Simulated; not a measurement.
# Layer-resolved density of states of Se/Cr(100)

The density of states of Se/Cr(100), projected onto the atoms of each layer (PBE, 5 × 5 k-points in the plane). Symbols along the top name the layers, the dashed line is the Fermi level. The brightest or darkest 1 % of values share one colour.

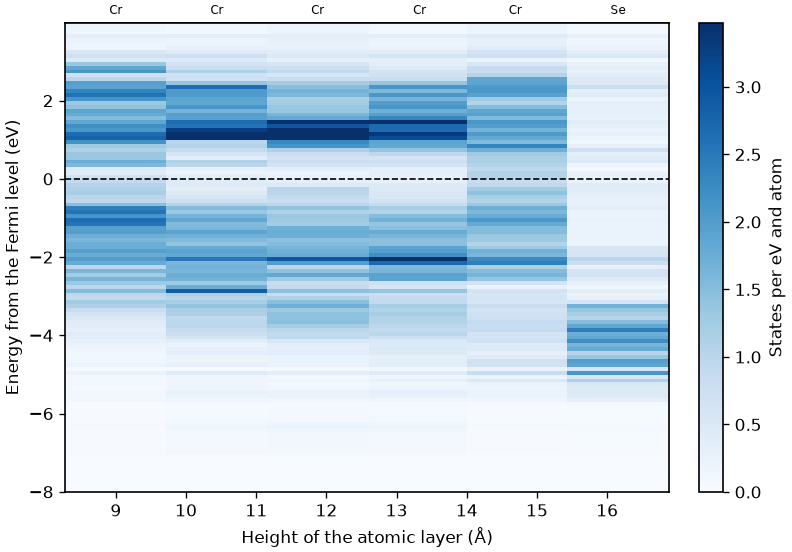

The filled Se states in this window gather around −4.0 eV: 54 % of them lie within 0.75 eV of it. Within 1 eV of the Fermi level the Cr layers at 9.0 and 14.7 Å have the most states, 1.35 per eV and atom, and the Se layer at 16.2 Å the fewest, 0.31. There is one Se atom to 16.6 Å² of surface. Se sits on the upper face alone, in hollows; whether it would rather sit elsewhere isn't told here. The lower face is bare.

Unless a measurement is named, the values are calculated.

Measured cost: 11 min on 4 threads of Arm Neoverse V1, shared host (relaxation of atoms and DOS, PBE, spin-polarised, Cr10Se, 22 atoms, k-mesh 5×5×1, cutoff 420 eV).
